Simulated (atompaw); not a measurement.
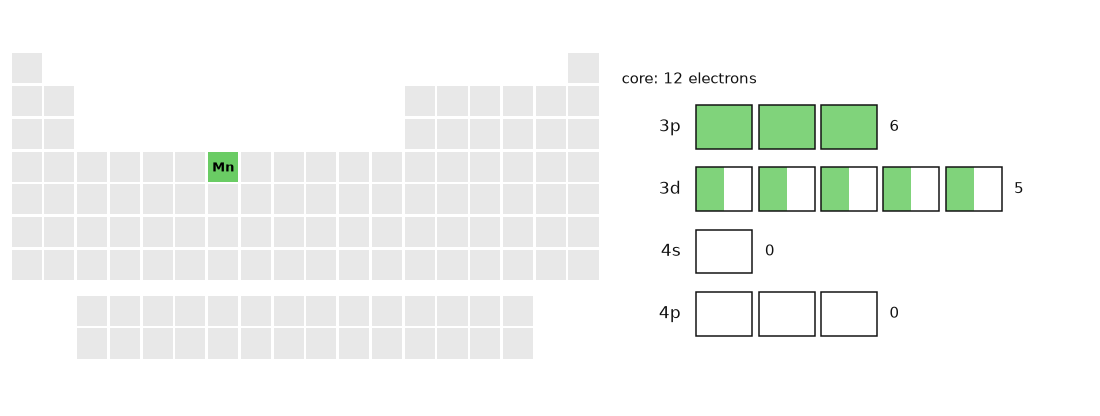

Figure 1. Left, the place of manganese in the periodic table; right, the valence shells of the reference configuration: a box for each of the 2l + 1 orbitals, shaded by the share of the shell that is filled, with the electron count at the right.

**Run report: Mn, pseudopotential generation**

System: manganese (Mn, Z = 25), core [Ne] 3s2, reference valence 3p6 3d5 4s0 4p0 (an ion of charge +2), valence charge 13.
Method: PAW (atompaw) potential, LDA (PW92), scalar-relativistic, made with atompaw 4.2.0.5.

### Input
```
Mn 25
LDA-PW scalarrelativistic loggrid 1500 logderivrange -7 5 301
4 4 3 0 0 0
4 0 0
4 1 0
3 2 5
0 0 0
c
c
c
v
c
v
v
v
2
1.90 1.40 1.45 1.85
y
2.4
n
n
y
-0.7
n
custom polynom vanderbiltortho gaussian
3 0.5 vpsmatchnc
1.90
1.90
1.45
1.70
1.25
1.90
```

The lines that ask for output files, and the closing END, are left off the end of the input.

Command:
```bash
atompaw < Mn.input > Mn.log
```

### Output
```
 Completed calculations for Mn (AE)

 Exchange-correlation type: LDA, Perdew-Wang correlation

 Radial integration grid is logarithmic
 r0 =   3.3078265E-04 h =   8.2695663E-03   n =      1500 rmax =   8.0000000E+01

 Scalar relativistic calculation

 AEatom converged in  23 iterations
   nz     =  25.00
   delta  =       2.301839055047E-17

 All Electron Orbital energies:
  n  l      occupancy      energy
  1  0      2.0000000E+00 -4.7279727E+02
  2  0      2.0000000E+00 -5.5849539E+01
  3  0      2.0000000E+00 -7.5933339E+00
  4  0      0.0000000E+00 -1.4389504E+00
  2  1      6.0000000E+00 -4.7588482E+01
  3  1      6.0000000E+00 -5.3215818E+00
  4  1      0.0000000E+00 -1.0218276E+00
  3  2      5.0000000E+00 -1.8096581E+00

 Total energy
   Total                    :    -2310.48135932598598

 ---
 Completed calculations for Mn (SC)

 Exchange-correlation type: LDA, Perdew-Wang correlation

 Radial integration grid is logarithmic
 r0 =   3.3078265E-04 h =   8.2695663E-03   n =      1500 rmax =   8.0000000E+01

 Scalar relativistic calculation

 SCatom converged in   1 iterations
   nz     =  25.00
   delta  =       5.139910831067E-18

 Valence Electron Orbital energies:
  n  l      occupancy      energy
   4  0      0.0000000E+00 -1.4389504E+00
   3  1      6.0000000E+00 -5.3215818E+00
   4  1      0.0000000E+00 -1.0218276E+00
   3  2      5.0000000E+00 -1.8096581E+00

 Total energy
   Total                    :    -2310.48135932990635
   Valence                  :     -222.96065956408609

 PAW parameters:
       lmax =            2
         rc =    1.9041069716468662
        irc =         1048
   rc_shape =    1.4021082283324733
    rc_vloc =    1.4613115703434025
    rc_core =    1.8574415961245632
   Vloc: VPS match (norm-conservation) with l= 3;e=   5.0000E-01
   Projector type: polynomial pseudization + Vanderbilt ortho.
   Gaussian compensation charge shape with gausstol =   1.0000E-04

 Number of basis functions     6
 No.   n  nodes  l      Energy         Cp coeff         Occ
  1    4    3    0   -0.1438950E+01  0.6103337E+01  0.0000000E+00
  2  999    4    0    0.2400000E+01  0.2307315E+00  0.0000000E+00
  3    3    1    1   -0.5321582E+01  0.4186568E+00  0.6000000E+01
  4    4    2    1   -0.1021828E+01  0.7695540E+01  0.0000000E+00
  5    3    0    2   -0.1809658E+01  0.1886083E+02  0.5000000E+01
  6  999    1    2   -0.7000000E+00  0.7367660E+01  0.0000000E+00

 Eigenvalues of overlap operator (in the basis of projectors):
    1       -1.41176664E+00
    2        5.75040782E-01
    3        1.14788657E+00
    4        2.14936783E+02
    5        6.91287894E+03
    6        8.66474823E+06

The overlap operator has at least one negative eigenvalue!
It might be not positive definite...
Program is stopping.
This probably means that your projectors are too similar
or that your PAW basis is incomplete.
Advice: try to change your input parameters (f.i. : reference energies).
```

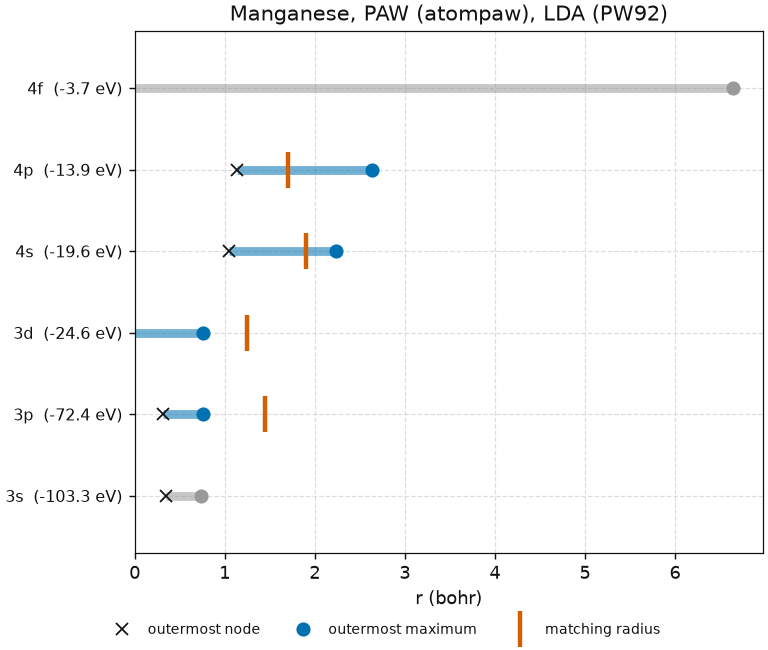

Figure 2. Outer shells of the all-electron reference atom: each bar runs from the outermost node (or the nucleus) to the outermost maximum of u(r); the tick is the radius chosen for the pseudo-wave. Shells without a tick have no pseudo-wave of their own. Levels, nodes and maxima are from ld1.x, scalar-relativistic.

- Radii against the shells: 3p: 1.45 bohr, outside the maximum; 3d: 1.25 bohr, outside the maximum; 4s: 1.90 bohr, between node and maximum; 4p: 1.70 bohr, between node and maximum.

### What the run reported

```tsv
quantity	value
outcome	ended with an error
hardware	1 CPU thread, shared host
wall time	1.9 s
```

### What went wrong

The generator stopped with the message “atompaw: The overlap operator has at least one negative eigenvalue!”. In words: the overlap operator built from these waves and projectors is not positive definite.
